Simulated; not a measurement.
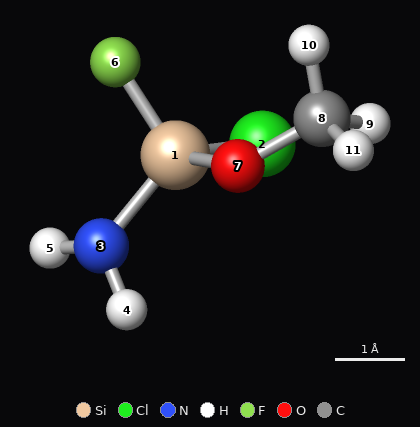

**Figure 1.** The structure as given in the input (ball-and-stick view, seen at a tilt; atoms are numbered from 1 in the order of the input). Bond lengths as drawn: Cl–Si 2.09 Å, C–H 1.10 to 1.11 Å, C–O 1.43 Å, F–Si 1.61 Å, H–N 1.02 Å, N–Si 1.71 Å and O–Si 1.64 Å.

# CH5ClFNOSi: molecular dynamics (part 1 of 3)

CH5ClFNOSi, computed with RKS PBE/6-31G*.

It belongs to a series of runs on one base structure; here: dynamics from the start. Figures and captions count atoms from 1; the log counts them from 0 in places.

What the program printed:
```
Engine: dft, aarch64-unknown-linux-gnu
Functional definition: PBE
  parameter kappa = 0.804
  parameter beta = 0.06672455060314922
  exchange = pbe_x(kappa = kappa, mu = beta*pi^2/3)
  correlation = pbe_c(beta = beta)
1263 factors; their error is unknown
mean field evaluation 1: about -27747.1482 eV, gradient 8.0e1 eV
mean field evaluation 2: about -27714.5197 eV, gradient 1.4e2 eV
mean field evaluation 4: about -27759.1258 eV, gradient 1.1e1 eV
mean field evaluation 8: about -27759.3240 eV, gradient 2.9e-1 eV
mean field evaluation 16: about -27759.2434 eV, gradient 5.0e-4 eV
mean field -27759.24340050 eV, -1020.1333790775 hartree, gradient 3.9e-5 eV, S^2 0.000000; 0 other end points of the search recorded, 0 dependent functions left out
the calculation of the forces begins
reference -27759.24343403 eV, -1020.1333803095 hartree; 33, 33 occupied and 75, 75 virtual orbitals, 1263 factors
md step     0: t =     0.00 fs  T =   363.6 K  F+E_penalty+E_count = -27759.24340050 eV  E_kin = 0.517040 eV  (29 SCF iters)
these checks for a lower state are left out or cut short: starts, cluster_reference, orbital_swaps, neighbouring_geometries, increment
1263 factors; their error is unknown
mean field -27759.22802209 eV, -1020.1328139314 hartree, gradient 8.8e-6 eV, S^2 0.000000; 0 other end points of the search recorded, 0 dependent functions left out
the calculation of the forces begins
reference -27759.22805569 eV, -1020.1328151661 hartree; 33, 33 occupied and 75, 75 virtual orbitals, 1263 factors
md step     1: t =     0.50 fs  T =   357.9 K  F+E_penalty+E_count = -27759.22802209 eV  E_kin = 0.508865 eV  (31 SCF iters)
[... from here on the SCF iterations and repeated set-up lines of each step are left out, up to the last step ...]
md step     2: t =     1.00 fs  T =   334.1 K  F+E_penalty+E_count = -27759.18737190 eV  E_kin = 0.475002 eV  (32 SCF iters)
md step     3: t =     1.50 fs  T =   294.9 K  F+E_penalty+E_count = -27759.13286157 eV  E_kin = 0.419239 eV  (31 SCF iters)
md step     4: t =     2.00 fs  T =   252.6 K  F+E_penalty+E_count = -27759.07806855 eV  E_kin = 0.359223 eV  (32 SCF iters)
md step     5: t =     2.50 fs  T =   221.2 K  F+E_penalty+E_count = -27759.03409906 eV  E_kin = 0.314484 eV  (32 SCF iters)
md step     6: t =     3.00 fs  T =   205.2 K  F+E_penalty+E_count = -27759.00819093 eV  E_kin = 0.291824 eV  (32 SCF iters)
md step     7: t =     3.50 fs  T =   200.8 K  F+E_penalty+E_count = -27759.00068581 eV  E_kin = 0.285497 eV  (32 SCF iters)
md step     8: t =     4.00 fs  T =   206.5 K  F+E_penalty+E_count = -27759.00849296 eV  E_kin = 0.293623 eV  (32 SCF iters)
md step     9: t =     4.50 fs  T =   213.1 K  F+E_penalty+E_count = -27759.02652228 eV  E_kin = 0.303050 eV  (32 SCF iters)
md step    10: t =     5.00 fs  T =   217.8 K  F+E_penalty+E_count = -27759.04576360 eV  E_kin = 0.309640 eV  (32 SCF iters)
md step    11: t =     5.50 fs  T =   225.4 K  F+E_penalty+E_count = -27759.05717013 eV  E_kin = 0.320427 eV  (31 SCF iters)
md step    12: t =     6.00 fs  T =   227.8 K  F+E_penalty+E_count = -27759.05435964 eV  E_kin = 0.323930 eV  (32 SCF iters)
md step    13: t =     6.50 fs  T =   217.8 K  F+E_penalty+E_count = -27759.03647723 eV  E_kin = 0.309719 eV  (32 SCF iters)
md step    14: t =     7.00 fs  T =   203.6 K  F+E_penalty+E_count = -27759.00810275 eV  E_kin = 0.289554 eV  (32 SCF iters)
md step    15: t =     7.50 fs  T =   187.6 K  F+E_penalty+E_count = -27758.97917606 eV  E_kin = 0.266792 eV  (32 SCF iters)
md step    16: t =     8.00 fs  T =   173.4 K  F+E_penalty+E_count = -27758.96143160 eV  E_kin = 0.246554 eV  (32 SCF iters)
md step    17: t =     8.50 fs  T =   172.3 K  F+E_penalty+E_count = -27758.96371294 eV  E_kin = 0.244995 eV  (31 SCF iters)
md step    18: t =     9.00 fs  T =   190.2 K  F+E_penalty+E_count = -27758.98846061 eV  E_kin = 0.270448 eV  (31 SCF iters)
md step    19: t =     9.50 fs  T =   219.7 K  F+E_penalty+E_count = -27759.02896854 eV  E_kin = 0.312432 eV  (32 SCF iters)
md step    20: t =    10.00 fs  T =   247.7 K  F+E_penalty+E_count = -27759.07127934 eV  E_kin = 0.352248 eV  (32 SCF iters)
md step    21: t =    10.50 fs  T =   271.2 K  F+E_penalty+E_count = -27759.10155516 eV  E_kin = 0.385610 eV  (32 SCF iters)
md step    22: t =    11.00 fs  T =   284.2 K  F+E_penalty+E_count = -27759.11116909 eV  E_kin = 0.404047 eV  (32 SCF iters)
md step    23: t =    11.50 fs  T =   274.4 K  F+E_penalty+E_count = -27759.09790558 eV  E_kin = 0.390107 eV  (32 SCF iters)
md step    24: t =    12.00 fs  T =   247.5 K  F+E_penalty+E_count = -27759.06672231 eV  E_kin = 0.351903 eV  (31 SCF iters)
md step    25: t =    12.50 fs  T =   219.1 K  F+E_penalty+E_count = -27759.02591820 eV  E_kin = 0.311495 eV  (32 SCF iters)
md step    26: t =    13.00 fs  T =   194.4 K  F+E_penalty+E_count = -27758.98316342 eV  E_kin = 0.276412 eV  (31 SCF iters)
md step    27: t =    13.50 fs  T =   165.7 K  F+E_penalty+E_count = -27758.94504944 eV  E_kin = 0.235532 eV  (32 SCF iters)
md step    28: t =    14.00 fs  T =   151.6 K  F+E_penalty+E_count = -27758.91615983 eV  E_kin = 0.215622 eV  (32 SCF iters)
md step    29: t =    14.50 fs  T =   138.4 K  F+E_penalty+E_count = -27758.89863782 eV  E_kin = 0.196800 eV  (32 SCF iters)
md step    30: t =    15.00 fs  T =   134.8 K  F+E_penalty+E_count = -27758.89355677 eV  E_kin = 0.191725 eV  (32 SCF iters)
md step    31: t =    15.50 fs  T =   140.7 K  F+E_penalty+E_count = -27758.90043760 eV  E_kin = 0.200115 eV  (32 SCF iters)
md step    32: t =    16.00 fs  T =   154.2 K  F+E_penalty+E_count = -27758.91748995 eV  E_kin = 0.219201 eV  (32 SCF iters)
md step    33: t =    16.50 fs  T =   166.6 K  F+E_penalty+E_count = -27758.94012803 eV  E_kin = 0.236878 eV  (32 SCF iters)
md step    34: t =    17.00 fs  T =   180.7 K  F+E_penalty+E_count = -27758.96179600 eV  E_kin = 0.256994 eV  (32 SCF iters)
md step    35: t =    17.50 fs  T =   185.5 K  F+E_penalty+E_count = -27758.97401564 eV  E_kin = 0.263687 eV  (32 SCF iters)
md step    36: t =    18.00 fs  T =   178.3 K  F+E_penalty+E_count = -27758.96826415 eV  E_kin = 0.253568 eV  (32 SCF iters)
md step    37: t =    18.50 fs  T =   157.7 K  F+E_penalty+E_count = -27758.94444140 eV  E_kin = 0.224224 eV  (32 SCF iters)
md step    38: t =    19.00 fs  T =   138.2 K  F+E_penalty+E_count = -27758.91192864 eV  E_kin = 0.196515 eV  (30 SCF iters)
md step    39: t =    19.50 fs  T =   121.1 K  F+E_penalty+E_count = -27758.88525592 eV  E_kin = 0.172162 eV  (32 SCF iters)
md step    40: t =    20.00 fs  T =   118.7 K  F+E_penalty+E_count = -27758.87911509 eV  E_kin = 0.168705 eV  (32 SCF iters)
md step    41: t =    20.50 fs  T =   132.5 K  F+E_penalty+E_count = -27758.89920582 eV  E_kin = 0.188407 eV  (32 SCF iters)
md step    42: t =    21.00 fs  T =   159.0 K  F+E_penalty+E_count = -27758.93921901 eV  E_kin = 0.226037 eV  (32 SCF iters)
md step    43: t =    21.50 fs  T =   191.4 K  F+E_penalty+E_count = -27758.98578288 eV  E_kin = 0.272136 eV  (32 SCF iters)
md step    44: t =    22.00 fs  T =   215.7 K  F+E_penalty+E_count = -27759.02416210 eV  E_kin = 0.306692 eV  (32 SCF iters)
md step    45: t =    22.50 fs  T =   230.8 K  F+E_penalty+E_count = -27759.04424463 eV  E_kin = 0.328119 eV  (32 SCF iters)
md step    46: t =    23.00 fs  T =   226.7 K  F+E_penalty+E_count = -27759.04267194 eV  E_kin = 0.322321 eV  (32 SCF iters)
md step    47: t =    23.50 fs  T =   214.6 K  F+E_penalty+E_count = -27759.02086396 eV  E_kin = 0.305117 eV  (31 SCF iters)
md step    48: t =    24.00 fs  T =   190.7 K  F+E_penalty+E_count = -27758.98398662 eV  E_kin = 0.271171 eV  (32 SCF iters)
md step    49: t =    24.50 fs  T =   161.4 K  F+E_penalty+E_count = -27758.94014063 eV  E_kin = 0.229428 eV  (32 SCF iters)
md step    50: t =    25.00 fs  T =   130.5 K  F+E_penalty+E_count = -27758.89897190 eV  E_kin = 0.185498 eV  (32 SCF iters)
md step    51: t =    25.50 fs  T =   112.4 K  F+E_penalty+E_count = -27758.87167754 eV  E_kin = 0.159867 eV  (32 SCF iters)
md step    52: t =    26.00 fs  T =   110.1 K  F+E_penalty+E_count = -27758.86632220 eV  E_kin = 0.156537 eV  (32 SCF iters)
md step    53: t =    26.50 fs  T =   125.7 K  F+E_penalty+E_count = -27758.88437883 eV  E_kin = 0.178718 eV  (32 SCF iters)
md step    54: t =    27.00 fs  T =   151.7 K  F+E_penalty+E_count = -27758.91925666 eV  E_kin = 0.215733 eV  (32 SCF iters)
md step    55: t =    27.50 fs  T =   182.7 K  F+E_penalty+E_count = -27758.96005583 eV  E_kin = 0.259814 eV  (32 SCF iters)
md step    56: t =    28.00 fs  T =   204.3 K  F+E_penalty+E_count = -27758.99483846 eV  E_kin = 0.290430 eV  (31 SCF iters)
md step    57: t =    28.50 fs  T =   219.2 K  F+E_penalty+E_count = -27759.01347930 eV  E_kin = 0.311669 eV  (29 SCF iters)
md step    58: t =    29.00 fs  T =   218.7 K  F+E_penalty+E_count = -27759.01061969 eV  E_kin = 0.310938 eV  (31 SCF iters)
md step    59: t =    29.50 fs  T =   207.8 K  F+E_penalty+E_count = -27758.98800457 eV  E_kin = 0.295522 eV  (30 SCF iters)
md step    60: t =    30.00 fs  T =   185.7 K  F+E_penalty+E_count = -27758.95364339 eV  E_kin = 0.264073 eV  (31 SCF iters)
md step    61: t =    30.50 fs  T =   165.2 K  F+E_penalty+E_count = -27758.92255538 eV  E_kin = 0.234835 eV  (31 SCF iters)
md step    62: t =    31.00 fs  T =   157.8 K  F+E_penalty+E_count = -27758.91136896 eV  E_kin = 0.224388 eV  (31 SCF iters)
md step    63: t =    31.50 fs  T =   175.0 K  F+E_penalty+E_count = -27758.92785653 eV  E_kin = 0.248886 eV  (31 SCF iters)
md step    64: t =    32.00 fs  T =   202.3 K  F+E_penalty+E_count = -27758.96920641 eV  E_kin = 0.287661 eV  (30 SCF iters)
md step    65: t =    32.50 fs  T =   237.5 K  F+E_penalty+E_count = -27759.02428124 eV  E_kin = 0.337757 eV  (30 SCF iters)
md step    66: t =    33.00 fs  T =   269.4 K  F+E_penalty+E_count = -27759.07513443 eV  E_kin = 0.383085 eV  (31 SCF iters)
md step    67: t =    33.50 fs  T =   288.8 K  F+E_penalty+E_count = -27759.10626420 eV  E_kin = 0.410572 eV  (31 SCF iters)
md step    68: t =    34.00 fs  T =   293.5 K  F+E_penalty+E_count = -27759.11041609 eV  E_kin = 0.417315 eV  (31 SCF iters)
md step    69: t =    34.50 fs  T =   280.1 K  F+E_penalty+E_count = -27759.08933424 eV  E_kin = 0.398235 eV  (31 SCF iters)
md step    70: t =    35.00 fs  T =   247.8 K  F+E_penalty+E_count = -27759.05302097 eV  E_kin = 0.352370 eV  (32 SCF iters)
md step    71: t =    35.50 fs  T =   223.8 K  F+E_penalty+E_count = -27759.01288887 eV  E_kin = 0.318200 eV  (32 SCF iters)
md step    72: t =    36.00 fs  T =   201.0 K  F+E_penalty+E_count = -27758.97669316 eV  E_kin = 0.285756 eV  (32 SCF iters)
md step    73: t =    36.50 fs  T =   176.1 K  F+E_penalty+E_count = -27758.95015814 eV  E_kin = 0.250367 eV  (31 SCF iters)
md step    74: t =    37.00 fs  T =   168.4 K  F+E_penalty+E_count = -27758.93604323 eV  E_kin = 0.239464 eV  (32 SCF iters)
md step    75: t =    37.50 fs  T =   165.3 K  F+E_penalty+E_count = -27758.93392216 eV  E_kin = 0.235022 eV  (32 SCF iters)
md step    76: t =    38.00 fs  T =   177.2 K  F+E_penalty+E_count = -27758.94190347 eV  E_kin = 0.251905 eV  (30 SCF iters)
md step    77: t =    38.50 fs  T =   184.9 K  F+E_penalty+E_count = -27758.95740442 eV  E_kin = 0.262865 eV  (31 SCF iters)
md step    78: t =    39.00 fs  T =   199.9 K  F+E_penalty+E_count = -27758.97738256 eV  E_kin = 0.284160 eV  (32 SCF iters)
md step    79: t =    39.50 fs  T =   210.8 K  F+E_penalty+E_count = -27758.99645945 eV  E_kin = 0.299761 eV  (31 SCF iters)
md step    80: t =    40.00 fs  T =   215.1 K  F+E_penalty+E_count = -27759.00805672 eV  E_kin = 0.305787 eV  (32 SCF iters)
md step    81: t =    40.50 fs  T =   217.2 K  F+E_penalty+E_count = -27759.00648785 eV  E_kin = 0.308883 eV  (32 SCF iters)
md step    82: t =    41.00 fs  T =   208.7 K  F+E_penalty+E_count = -27758.99056437 eV  E_kin = 0.296713 eV  (31 SCF iters)
md step    83: t =    41.50 fs  T =   191.6 K  F+E_penalty+E_count = -27758.96577415 eV  E_kin = 0.272405 eV  (31 SCF iters)
md step    84: t =    42.00 fs  T =   174.4 K  F+E_penalty+E_count = -27758.94190866 eV  E_kin = 0.247998 eV  (31 SCF iters)
md step    85: t =    42.50 fs  T =   169.9 K  F+E_penalty+E_count = -27758.92950955 eV  E_kin = 0.241565 eV  (30 SCF iters)
md step    86: t =    43.00 fs  T =   173.0 K  F+E_penalty+E_count = -27758.93335652 eV  E_kin = 0.245954 eV  (31 SCF iters)
md step    87: t =    43.50 fs  T =   188.1 K  F+E_penalty+E_count = -27758.95470869 eV  E_kin = 0.267385 eV  (31 SCF iters)
md step    88: t =    44.00 fs  T =   211.2 K  F+E_penalty+E_count = -27758.98776084 eV  E_kin = 0.300278 eV  (30 SCF iters)
md step    89: t =    44.50 fs  T =   238.6 K  F+E_penalty+E_count = -27759.02070087 eV  E_kin = 0.339214 eV  (31 SCF iters)
md step    90: t =    45.00 fs  T =   253.8 K  F+E_penalty+E_count = -27759.04219848 eV  E_kin = 0.360910 eV  (31 SCF iters)
md step    91: t =    45.50 fs  T =   253.8 K  F+E_penalty+E_count = -27759.04426890 eV  E_kin = 0.360922 eV  (32 SCF iters)
md step    92: t =    46.00 fs  T =   239.1 K  F+E_penalty+E_count = -27759.02518648 eV  E_kin = 0.339974 eV  (32 SCF iters)
md step    93: t =    46.50 fs  T =   213.5 K  F+E_penalty+E_count = -27758.98864536 eV  E_kin = 0.303557 eV  (31 SCF iters)
md step    94: t =    47.00 fs  T =   183.9 K  F+E_penalty+E_count = -27758.94229516 eV  E_kin = 0.261531 eV  (32 SCF iters)
md step    95: t =    47.50 fs  T =   146.7 K  F+E_penalty+E_count = -27758.89674031 eV  E_kin = 0.208523 eV  (32 SCF iters)
md step    96: t =    48.00 fs  T =   126.5 K  F+E_penalty+E_count = -27758.86206266 eV  E_kin = 0.179842 eV  (30 SCF iters)
md step    97: t =    48.50 fs  T =   113.0 K  F+E_penalty+E_count = -27758.84443425 eV  E_kin = 0.160654 eV  (32 SCF iters)
md step    98: t =    49.00 fs  T =   112.6 K  F+E_penalty+E_count = -27758.84605298 eV  E_kin = 0.160120 eV  (32 SCF iters)
md step    99: t =    49.50 fs  T =   123.2 K  F+E_penalty+E_count = -27758.86505796 eV  E_kin = 0.175207 eV  (32 SCF iters)
md step   100: t =    50.00 fs  T =   148.2 K  F+E_penalty+E_count = -27758.89632248 eV  E_kin = 0.210785 eV  (32 SCF iters)
md step   101: t =    50.50 fs  T =   168.8 K  F+E_penalty+E_count = -27758.93035502 eV  E_kin = 0.240074 eV  (32 SCF iters)
md step   102: t =    51.00 fs  T =   185.9 K  F+E_penalty+E_count = -27758.95678379 eV  E_kin = 0.264320 eV  (32 SCF iters)
md step   103: t =    51.50 fs  T =   191.4 K  F+E_penalty+E_count = -27758.96631698 eV  E_kin = 0.272075 eV  (31 SCF iters)
md step   104: t =    52.00 fs  T =   180.8 K  F+E_penalty+E_count = -27758.95448204 eV  E_kin = 0.257139 eV  (32 SCF iters)
md step   105: t =    52.50 fs  T =   165.2 K  F+E_penalty+E_count = -27758.92550502 eV  E_kin = 0.234853 eV  (32 SCF iters)
md step   106: t =    53.00 fs  T =   144.7 K  F+E_penalty+E_count = -27758.89212562 eV  E_kin = 0.205790 eV  (32 SCF iters)
md step   107: t =    53.50 fs  T =   130.7 K  F+E_penalty+E_count = -27758.86997948 eV  E_kin = 0.185776 eV  (32 SCF iters)
md step   108: t =    54.00 fs  T =   132.7 K  F+E_penalty+E_count = -27758.87133172 eV  E_kin = 0.188741 eV  (32 SCF iters)
md step   109: t =    54.50 fs  T =   151.8 K  F+E_penalty+E_count = -27758.90079583 eV  E_kin = 0.215786 eV  (32 SCF iters)
md step   110: t =    55.00 fs  T =   187.3 K  F+E_penalty+E_count = -27758.95072251 eV  E_kin = 0.266271 eV  (32 SCF iters)
md step   111: t =    55.50 fs  T =   223.6 K  F+E_penalty+E_count = -27759.00514670 eV  E_kin = 0.317869 eV  (32 SCF iters)
md step   112: t =    56.00 fs  T =   243.6 K  F+E_penalty+E_count = -27759.04845246 eV  E_kin = 0.346427 eV  (31 SCF iters)
md step   113: t =    56.50 fs  T =   255.1 K  F+E_penalty+E_count = -27759.07070493 eV  E_kin = 0.362711 eV  (32 SCF iters)
md step   114: t =    57.00 fs  T =   254.2 K  F+E_penalty+E_count = -27759.06879618 eV  E_kin = 0.361378 eV  (32 SCF iters)
md step   115: t =    57.50 fs  T =   244.0 K  F+E_penalty+E_count = -27759.04537046 eV  E_kin = 0.346986 eV  (30 SCF iters)
md step   116: t =    58.00 fs  T =   221.8 K  F+E_penalty+E_count = -27759.00836707 eV  E_kin = 0.315315 eV  (32 SCF iters)
md step   117: t =    58.50 fs  T =   195.8 K  F+E_penalty+E_count = -27758.96857292 eV  E_kin = 0.278455 eV  (32 SCF iters)
md step   118: t =    59.00 fs  T =   171.6 K  F+E_penalty+E_count = -27758.93695103 eV  E_kin = 0.244003 eV  (32 SCF iters)
md step   119: t =    59.50 fs  T =   163.6 K  F+E_penalty+E_count = -27758.92188529 eV  E_kin = 0.232593 eV  (32 SCF iters)
md step   120: t =    60.00 fs  T =   168.9 K  F+E_penalty+E_count = -27758.92728194 eV  E_kin = 0.240184 eV  (32 SCF iters)
md step   121: t =    60.50 fs  T =   189.7 K  F+E_penalty+E_count = -27758.95183528 eV  E_kin = 0.269685 eV  (32 SCF iters)
```

The PBE/6-31G* dynamics run behind this (11 atoms in its input) took 5.5 min of wall time on 4 threads of Arm Neoverse V1, with a peak memory of 0.16 GiB. The command was `dft run input.yaml --threads 4 --pin off --max-ram 5120MiB --backend cpu --events-out ev --progress --plain --runs-dir out`. The host was shared with other jobs. The program was a development build.
